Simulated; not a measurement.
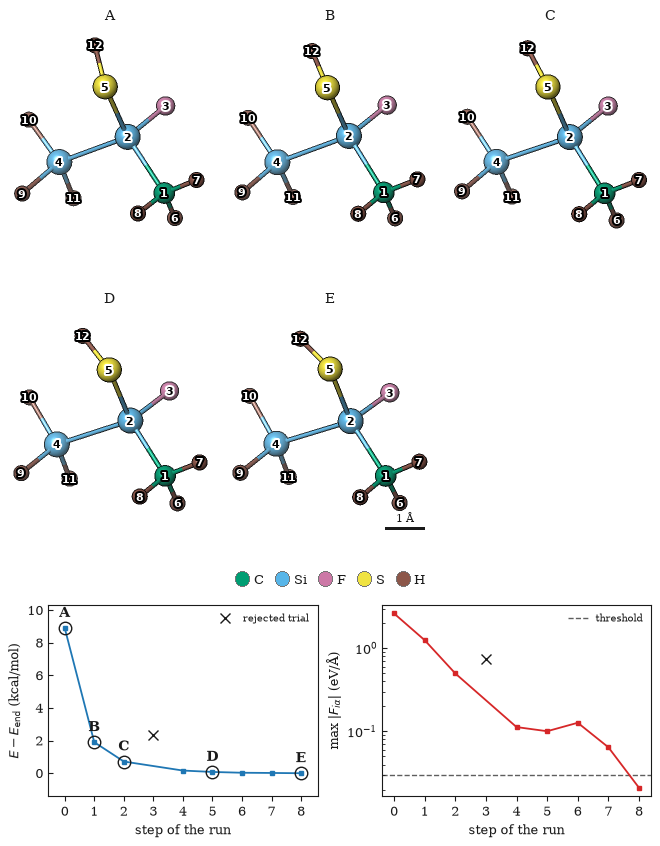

Frames of a relaxation of CH7FSSi2 (coarse preliminary run), marked on the history of the run. Style: ball-and-stick. Shown from a free direction.

The start comes from a force field.

Method: RKS PBE-D4/def2-SVP.

The input:
```yaml
crystal:
  periodic: [false, false, false]
  atoms:
    - {symbol: C, position_ang: [0.230900, -1.188000, 1.397300]}
    - {symbol: Si, position_ang: [0.544700, 0.206100, 0.184000]}
    - {symbol: F, position_ang: [2.041100, 0.066100, -0.307200]}
    - {symbol: Si, position_ang: [-0.816800, 0.081100, -1.619000]}
    - {symbol: S, position_ang: [0.370500, 2.094100, 1.171000]}
    - {symbol: H, position_ang: [0.297400, -2.112500, 0.921100]}
    - {symbol: H, position_ang: [0.888300, -1.102800, 2.247200]}
    - {symbol: H, position_ang: [-0.801300, -1.059100, 1.764700]}
    - {symbol: H, position_ang: [-2.301700, 0.195300, -1.121900]}
    - {symbol: H, position_ang: [-0.631800, 1.164200, -2.570900]}
    - {symbol: H, position_ang: [-0.751000, -1.234200, -2.295700]}
    - {symbol: H, position_ang: [1.006800, 2.834700, 0.263500]}
basis:
  gaussian: {orbitals: def2-SVP}
hamiltonian: {xc: pbe, dispersion: d4}
relax: {f_tol: 0.03, max_steps: 200}
```

Launched with:
```bash
dft run in.yaml --threads 4 --pin off --events-out ev --progress --plain --max-ram 10444MiB
```

### Describe the path.

The energy falls by 8.91 kcal/mol in 7 accepted moves (8 points after the start). Largest force component: 2.6 eV/Å at the start, 0.021 eV/Å at the end. The line search rejected the trial step at point 3 of the run, counted from 0. The atom that moves furthest after the best rigid fit is H12 (0.47 Å). Largest moves by element: H 0.47 Å, F 0.22 Å, S 0.13 Å, C 0.10 Å, Si 0.09 Å. Among the contacts that change: Si2–Si4 2.263 → 2.351 Å, Si2–F3 1.581 → 1.652 Å, C1–H6 1.042 → 1.109 Å, Si4–H9 1.570 → 1.506 Å. Bond angles that change, for instance: H6–C1–H7 113.1° → 108.2°, Si2–Si4–H10 113.8° → 109.5°, Si2–C1–H8 106.6° → 110.9°. Among other motions, groups turn about Si2–S5 by about 25°. Cost: 12 s on 4 threads of Arm Neoverse V2 (shared host). From step 0 to 1: H12 moves most (0.19 Å), energy −7.00 kcal/mol. From step 1 to 2: H12 moves most (0.16 Å), energy −1.19 kcal/mol. From step 2 to 5: H12 moves most (0.18 Å), energy −0.64 kcal/mol. From step 5 to 8: H12 moves most (0.10 Å), energy −0.08 kcal/mol.

```json
{"step": "0", "E − E(0), kcal/mol": "0.00", "largest force component, eV/Å": "2.6212", "note": ""}
{"step": "1", "E − E(0), kcal/mol": "-7.00", "largest force component, eV/Å": "1.2517", "note": ""}
{"step": "2", "E − E(0), kcal/mol": "-8.19", "largest force component, eV/Å": "0.4983", "note": ""}
{"step": "3", "E − E(0), kcal/mol": "-6.58", "largest force component, eV/Å": "0.7444", "note": "rejected"}
{"step": "4", "E − E(0), kcal/mol": "-8.74", "largest force component, eV/Å": "0.1129", "note": ""}
{"step": "5", "E − E(0), kcal/mol": "-8.83", "largest force component, eV/Å": "0.1006", "note": ""}
{"step": "6", "E − E(0), kcal/mol": "-8.88", "largest force component, eV/Å": "0.1271", "note": ""}
{"step": "7", "E − E(0), kcal/mol": "-8.89", "largest force component, eV/Å": "0.0644", "note": ""}
{"step": "8", "E − E(0), kcal/mol": "-8.91", "largest force component, eV/Å": "0.0210", "note": ""}
```
